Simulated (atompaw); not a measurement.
Pseudopotential generation for Pa

Protactinium (Pa, Z = 91), core [Xe] 4f14, reference valence 5d10 5f2 6s2 6p6 6d1 7s1.5 7p0 (an ion of charge +0.5), valence charge 23. Computed at this level: PAW (atompaw) potential, LDA (PW92), scalar-relativistic, made with atompaw 4.2.0.5.

The input:
```
Pa 91
LDA-PW scalarrelativistic loggrid 2001 logderivrange -9 5 351
7 7 6 5 0 0
7 0 1.5
7 1 0
6 2 1
5 3 2
0 0 0
c
c
c
c
c
v
v
c
c
c
c
v
v
c
c
v
v
c
v
3
3.00 2.55 2.90 2.05
n
n
n
y
2.05
n
custom rrkj gramschmidtortho sinc
bessel
2.60
1.95
3.00
3.00
1.35
1.25
3.00
3.00
```

The lines that ask for output files, and the closing END, are left off the end of the input.

Command:
```bash
atompaw < Pa.input > Pa.log
```

Log:
```
 Completed calculations for Pa (AE)

 Exchange-correlation type: LDA, Perdew-Wang correlation

 Radial integration grid is logarithmic
 r0 =   7.6178356E-05 h =   6.9322304E-03   n =      2001 rmax =   8.0000000E+01

 Scalar relativistic calculation

 AEatom converged in  34 iterations
   nz     =  91.00
   delta  =       7.834099218970E-15

 All Electron Orbital energies:
  n  l      occupancy      energy
  1  0      2.0000000E+00 -8.3033845E+03
  2  0      2.0000000E+00 -1.5462717E+03
  3  0      2.0000000E+00 -3.8901497E+02
  4  0      2.0000000E+00 -9.8468239E+01
  5  0      2.0000000E+00 -2.1873980E+01
  6  0      2.0000000E+00 -3.5862316E+00
  7  0      1.5000000E+00 -4.9821271E-01
  2  1      6.0000000E+00 -1.2891325E+03
  3  1      6.0000000E+00 -3.1747856E+02
  4  1      6.0000000E+00 -7.5098272E+01
  5  1      6.0000000E+00 -1.4681127E+01
  6  1      6.0000000E+00 -1.8675043E+00
  7  1      0.0000000E+00 -2.3918768E-01
  3  2      1.0000000E+01 -2.5447469E+02
  4  2      1.0000000E+01 -5.1275417E+01
  5  2      1.0000000E+01 -7.0569704E+00
  6  2      1.0000000E+00 -3.7902394E-01
  4  3      1.4000000E+01 -2.5874741E+01
  5  3      2.0000000E+00 -3.9395879E-01

 Total energy
   Total                    :   -54384.31734370991762

 ---
 Completed calculations for Pa (SC)

 Exchange-correlation type: LDA, Perdew-Wang correlation

 Radial integration grid is logarithmic
 r0 =   7.6178356E-05 h =   6.9322304E-03   n =      2001 rmax =   8.0000000E+01

 Scalar relativistic calculation

 SCatom converged in   4 iterations
   nz     =  91.00
   delta  =       5.173768566960E-14

 Valence Electron Orbital energies:
  n  l      occupancy      energy
   6  0      2.0000000E+00 -3.5862316E+00
   7  0      1.5000000E+00 -4.9821271E-01
   6  1      6.0000000E+00 -1.8675043E+00
   7  1      0.0000000E+00 -2.3918768E-01
   5  2      1.0000000E+01 -7.0569704E+00
   6  2      1.0000000E+00 -3.7902394E-01
   5  3      2.0000000E+00 -3.9395878E-01

 Total energy
   Total                    :   -54384.31734369492915
   Valence                  :    -1245.81135349696751

 PAW parameters:
       lmax =            3
         rc =    3.0133648230640806
        irc =         1528
   rc_shape =    2.5514944097126309
    rc_vloc =    2.9107049196999348
    rc_core =    2.0580788096367102
   Vloc: truncated form - Vps(r)=A.sin(qr)/r for r<rc
   Projector type: RRKJ pseudization + Gram-Schmidt ortho.
   Sinc^2 compensation charge shape zeroed at   2.5515E+00

 Number of basis functions     8
 No.   n  nodes  l      Energy         Cp coeff         Occ
  1    6    5    0   -0.3586232E+01  0.1000000E+01  0.2000000E+01
  2    7    6    0   -0.4982127E+00  0.4080121E+00  0.1500000E+01
  3    6    4    1   -0.1867504E+01  0.1000000E+01  0.6000000E+01
  4    7    5    1   -0.2391877E+00  0.6398207E+00  0.0000000E+00
  5    5    2    2   -0.7056970E+01  0.1000000E+01  0.1000000E+02
  6    6    3    2   -0.3790239E+00  0.6165993E+00  0.1000000E+01
  7    5    1    3   -0.3939588E+00  0.1000000E+01  0.2000000E+01
  8  999    2    3    0.2050000E+01  0.1279018E+00  0.0000000E+00

 Eigenvalues of overlap operator (in the basis of projectors):
    1        2.07478454E-01
    2        3.57565271E-01
    3        1.49190898E+00
    4        1.50834554E+00
    5        2.67701349E+00
    6        5.99776501E+00
    7        7.39731834E+00
    8        2.04217256E+02

 Orbital leakage outside PAW augmentation regions
   orb  is_core?  %out_of_sphere
   1 0    T           0.00
   2 0    T           0.00
   3 0    T           0.00
   4 0    T          -0.00
   5 0    T           0.00
   6 0    F           0.67
   7 0    F          76.89
   2 1    T           0.00
   3 1    T           0.00
   4 1    T           0.00
   5 1    T           0.00
   6 1    F           5.00
   7 1    F          93.68
   3 2    T           0.00
   4 2    T           0.00
   5 2    F           0.00
   6 2    F          47.10
   4 3    T           0.00
   5 3    F           6.24

 Summary of PAW energies
   Total valence energy     :  -1245.81135528249342
   Smooth energy            :    135.30480390921747
   One center               :  -1381.11615919171095
   Smooth kinetic           :    119.29848088252470
   Vloc energy              :     36.05651686703392
   Smooth exch-corr         :    -25.39106708746790
   One-center xc            :   -872.73532680958806
```

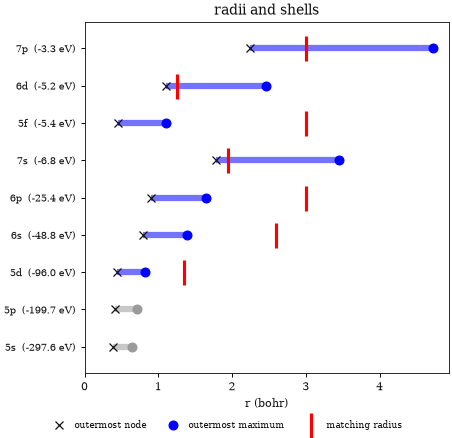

Outer shells of the all-electron reference atom: each bar runs from the outermost node (or the nucleus) to the outermost maximum of u(r); the tick is the radius chosen for the pseudo-wave. Shells without a tick have no pseudo-wave of their own. Levels, nodes and maxima are from ld1.x, scalar-relativistic.

- Radii against the shells: 5d: 1.35 bohr, outside the maximum; 6s: 2.60 bohr, outside the maximum; 6p: 3.00 bohr, outside the maximum; 7s: 1.95 bohr, between node and maximum; 5f: 3.00 bohr, outside the maximum; 6d: 1.25 bohr, between node and maximum; 7p: 3.00 bohr, between node and maximum.

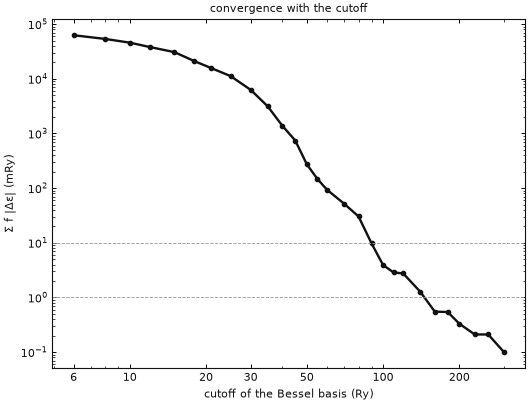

The pseudo-atom Hamiltonian at the reference potential is diagonalised in spherical Bessel functions (20 bohr box) up to the cutoff. Curve: occupation-weighted sum of the valence levels' distances from their values at 400 Ry.

- Cutoffs for 10 and 1 mRy in the occupation-weighted sum of levels: 90 Ry and 160 Ry, on the ladder of cutoffs that was run.
- Error at 6 Ry: about 63000 mRy.

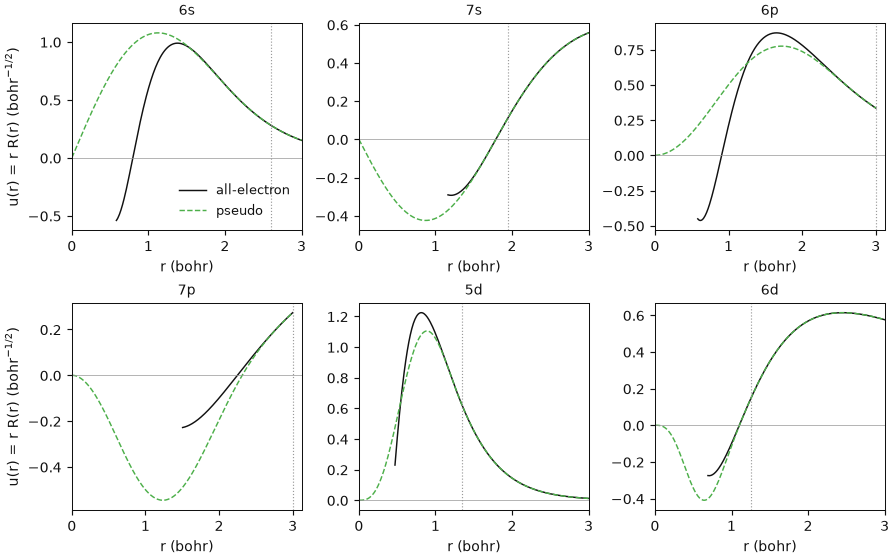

Partial waves u(r) = r R(r), all-electron (solid) and pseudo (dashed). Dotted lines mark the matching radii. The innermost oscillations of some all-electron curves aren't drawn. Pseudo-waves: 6s has no node; 7s has a node at about 1.8 bohr; 6p has no node; 7p has a node at about 2.3 bohr; 5d has no node; 6d has a node at about 1.1 bohr. A node in 7s, 7p and 6d is allowed, since a lower shell of the same l is also in the valence.

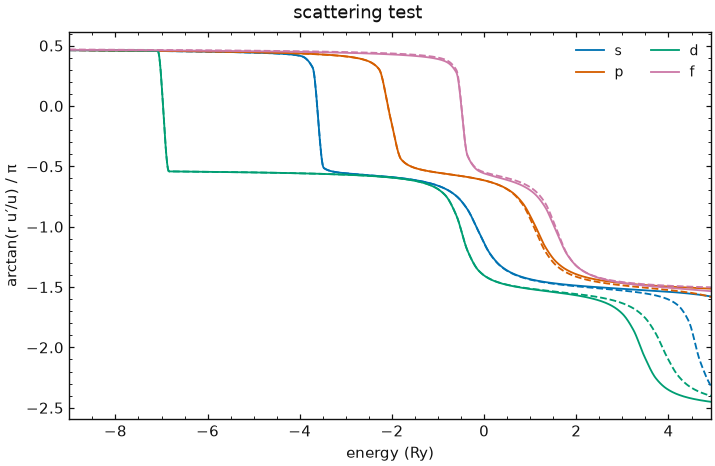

Unwrapped phase arctan(r u′/u) in units of π against energy, all-electron (solid) and pseudo (dashed); the pseudo phase is matched to the all-electron one at the reference energy. Here u = r R(r). A near-vertical step is a level narrower than the spacing of the points behind the curves.

- Ghost states: Going away from the reference energies, the phases part by more than π/2 in: s at about 4.7 Ry (above its reference energy, pseudo phase lower). Such a step is either a state that only one of the two atoms has or an ordinary level shifted in energy. The separate test gives: no ghost state below the valence levels in the s, p, d, f channels.
- Range over which the phases agree within 0.05 rad: s: up to about 3.1 Ry; p: up to about 0.9 Ry; d: up to about 2.2 Ry; f: between about -0.4 and 0.5 Ry.

Key numbers:

- outcome: generated
- cutoffs needed: 90 Ry and 160 Ry (the cutoffs, on a coarse ladder, from which the occupation-weighted sum of valence levels, in a spherical-Bessel basis at the reference potential, stays within 10 and 1 mRy of its value at 400 Ry); ghost states and empty shells don't enter this sum
- ghost test: no ghost state below the valence levels in the s, p, d, f channels (spherical-Bessel basis up to 400 Ry, 20 bohr box)
- lowest eigenvalue of the overlap operator S in a Bessel basis (separate test): 0.09 (p channel)
- overlap eigenvalues printed by atompaw (projector basis): 0.207, 0.358, 1.49, 1.51, 2.68, 6, 7.4, 204
- share of each valence orbital outside the PAW sphere: 6s 1 %, 7s 77 %, 6p 5 %, 7p 94 %, 5d 0 %, 6d 47 %, 5f 6 %
- range over which the phases arctan(r u′/u) at the test radius agree within 0.05 rad (a looser test near the poles than one of phase shifts): s: up to about 3.1 Ry; p: up to about 0.9 Ry; d: up to about 2.2 Ry; f: between about -0.4 and 0.5 Ry
- valence energy, all-electron and PAW: −1245.8114 and −1245.8114 Ry
- hardware: 1 CPU thread, shared host
- wall time: 9.9 s
